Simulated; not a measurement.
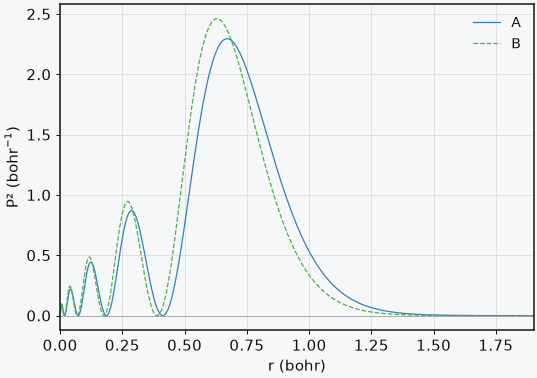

Two nuclei with the same 60 electrons, [Xe] 4f4 6s2 (high spin), were computed: Fr²⁷⁺; Po²⁴⁺. All numbers are computed, not measured: scalar-relativistic Kohn-Sham, PBE, spin-polarised, spherical densities, point nucleus (the in-house radial solver).

The plot shows P² of the 5s up orbital in both runs (large components where relativistic).

Which curve belongs to which run?

Answer. A is Po²⁴⁺ (⟨r⟩ = 0.679 bohr, eigenvalue −790.6 eV); B is Fr²⁷⁺ (⟨r⟩ = 0.636 bohr, eigenvalue −941.7 eV). The larger nuclear charge pulls the orbital in.

Two timed runs behind this took 0.19 s of wall time each, on one thread (processor not recorded).
